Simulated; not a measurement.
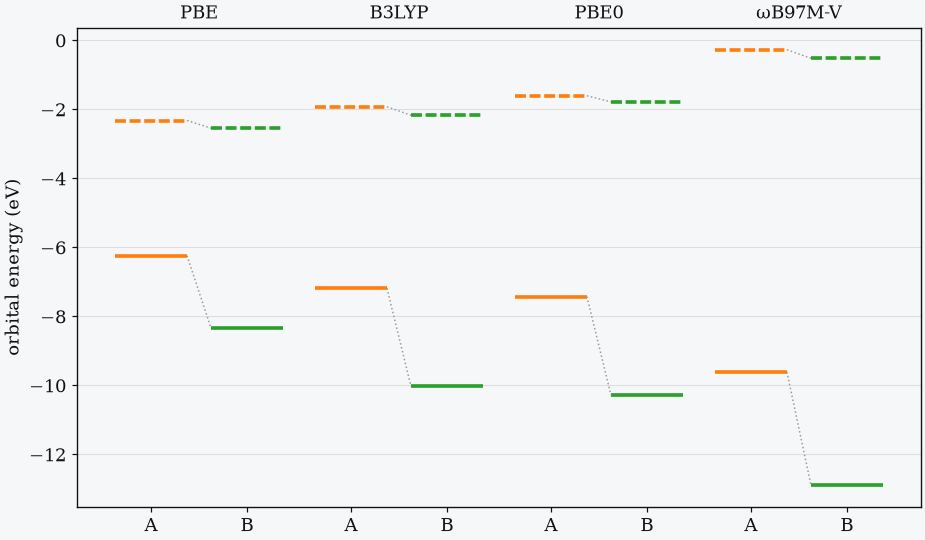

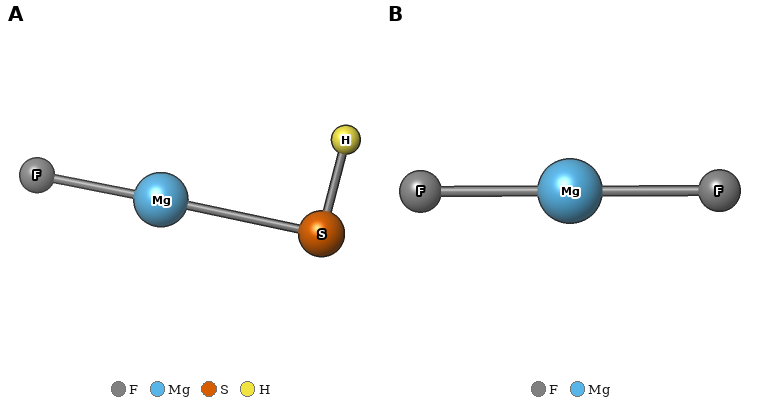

One change: A, MgHSF (SMILES [F][Mg][SH]), becomes B, MgF₂ (SMILES [F][Mg][F]). SH on Mg is replaced by F. HOMO (solid) and LUMO (dashed) computed in def2-TZVPP at PBE0-D4/def2-TZVP geometries, both minima by their frequencies, gas phase.

Question: What does the change do to HOMO and LUMO?

Answer: PBE: the HOMO falls by 2.10 eV, the LUMO falls by 0.22 eV, and the separation goes from 3.92 to 5.80 eV. B3LYP: the HOMO falls by 2.84 eV, the LUMO falls by 0.25 eV, and the separation goes from 5.26 to 7.86 eV. PBE0: the HOMO falls by 2.85 eV, the LUMO falls by 0.18 eV, and the separation goes from 5.82 to 8.50 eV. ωB97M-V: the HOMO falls by 3.27 eV, the LUMO falls by 0.25 eV, and the separation goes from 9.34 to 12.36 eV.

Question: Do the functionals agree on the effect?

Answer: They agree on the direction for both levels; the HOMO shift lies between −3.27 and −2.10 eV and the LUMO shift between −0.25 and −0.18 eV, while the separations themselves differ by up to 6.6 eV between functionals.
